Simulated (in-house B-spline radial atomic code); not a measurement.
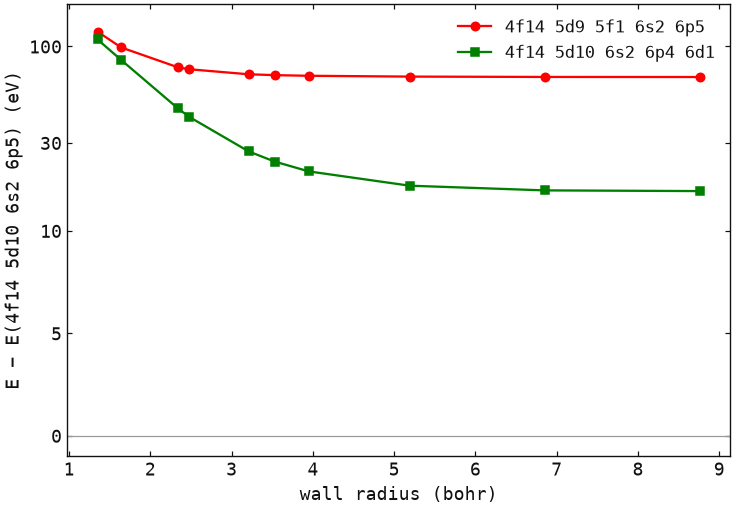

Fr²⁺ (Z = 87, 85 electrons) in the configuration [Xe] 4f14 5d10 6s2 6p5 (open shells shared over both j by 2j + 1). It is put inside a hard spherical wall of varying radius. Method: Dirac-Coulomb LDA (Slater, VWN5), spherical fractional occupations, Fermi nucleus, hard spherical wall, basis-set limit; computed with an in-house B-spline radial code. The plot shows the energy of other fillings against the starting one at the same radius, on a scale that is linear within ±10 eV and logarithmic beyond.

### Does confinement change the order of these fillings?

Against 4f14 5d10 6s2 6p5: 4f14 5d9 5f1 6s2 6p5 lies 68.3 eV above it at 8.76 bohr and never crosses it, ending at 120.3 eV at 1.35 bohr; 4f14 5d10 6s2 6p4 6d1 lies 16.4 eV above it at 8.76 bohr and never crosses it, ending at 109.1 eV at 1.35 bohr. At the tightest wall the lowest of the fillings run is 4f14 5d10 6s2 6p5; others weren't tried.

Timing: 30 timed runs behind this took 0.8 to 1.2 s of wall time each (median 0.94 s), on one thread (processor not recorded).
